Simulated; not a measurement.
System: Ni₂Sn₂I, space group I4/mmm (No. 139), 5 atoms in the cell.

```yaml
crystal:
  lattice:
    - [0.00000, 4.66350, 0.00000]
    - [4.66350, 0.00000, 0.00000]
    - [2.33175, 2.33175, -5.33318]
  atoms:
    - { symbol: Sn, position: [0.37500, 0.37500, 0.25000] }
    - { symbol: Sn, position: [0.62500, 0.62500, 0.75000] }
    - { symbol: I, position: [0.00000, 0.00000, 0.00000] }
    - { symbol: Ni, position: [0.75000, 0.25000, 0.50000] }
    - { symbol: Ni, position: [0.25000, 0.75000, 0.50000] }
```

Computed with an electronic-structure code: DFT with PBE, PAW plane waves, no spin polarisation, 8×8×7 k mesh, Fermi-Dirac smearing of 0.1 eV.

Predict the main features of the band structure. The path is Γ–X–P–N–Γ–M–S.

A metal: 3 bands cross the Fermi level along this path. Bands cross the Fermi level on every line of the path. At N the nearest levels lie 0.39 eV below and 0.53 eV above the Fermi level. 4 bands within 1.5 eV of the Fermi level are narrower than 0.3 eV along the path; they lie between −1.4 and −0.7 eV and signal localised states.

The run has no spin polarisation, so a magnetic state may lie lower. The structure was built from a prototype or by substitution, so it need not be a known phase. The atoms aren't at rest in this cell (largest force 2.6 eV/Å), so the relaxed material can differ.

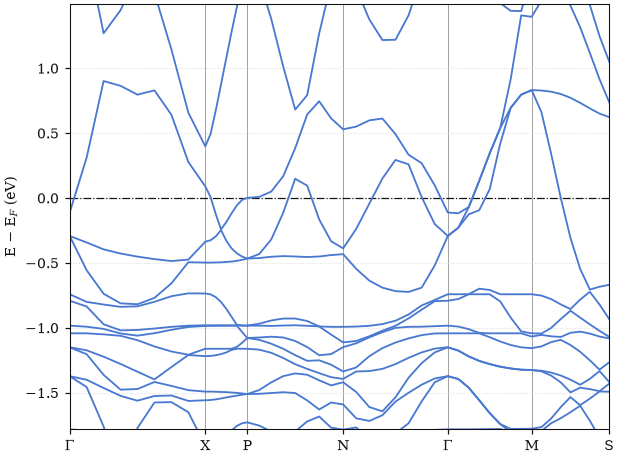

Band structure. Energies are counted from the Fermi level. The path runs straight from each named point to the next.

The run behind this (5 atoms in its input) needed 57 s (wall time) on one thread (processor not recorded). The program was a development build.
